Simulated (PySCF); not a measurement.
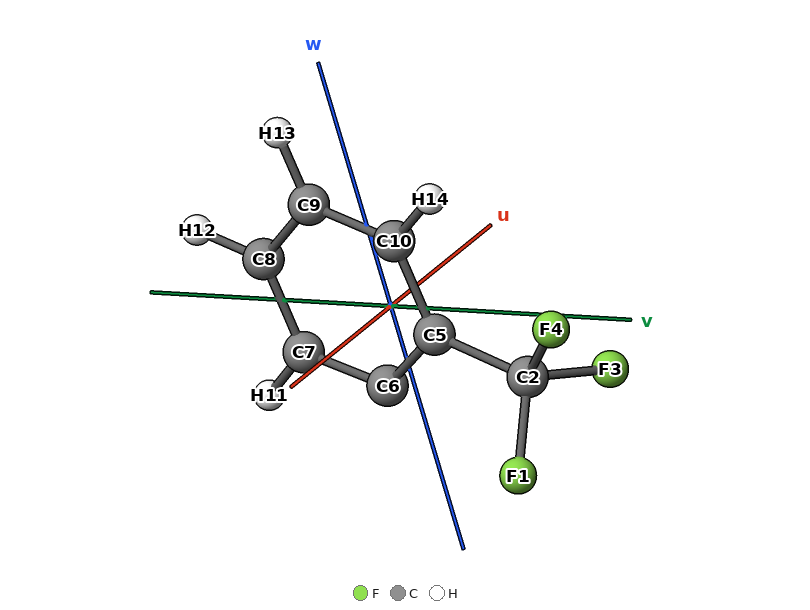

The lines u, v and w are the principal axes of the g tensor. The species is neutral and a spin doublet. The geometry was computed by an optimisation with GFN2-xTB. No frequency run is at hand to confirm it as a minimum. Properties computed with UKS B3LYP, pcH-1 on C F H, non-relativistic, mean-field spin-orbit, GIAO (PySCF 2.14.0).

> Along which axis does g lie farthest from the free-electron value?

Along u: the shift is 1068 ppm.

Give the principal values and shifts.

| axis | g | shift (ppm) |
| --- | --- | --- |
| u | 2.00339 | 1068 |
| v | 2.00158 | −737 |
| w | 2.00219 | −132 |

The PySCF run behind this (14 atoms in its input) took 70 s of wall time on one thread of Arm Neoverse V2, with a peak memory of 0.96 GiB. The host was shared with other jobs.
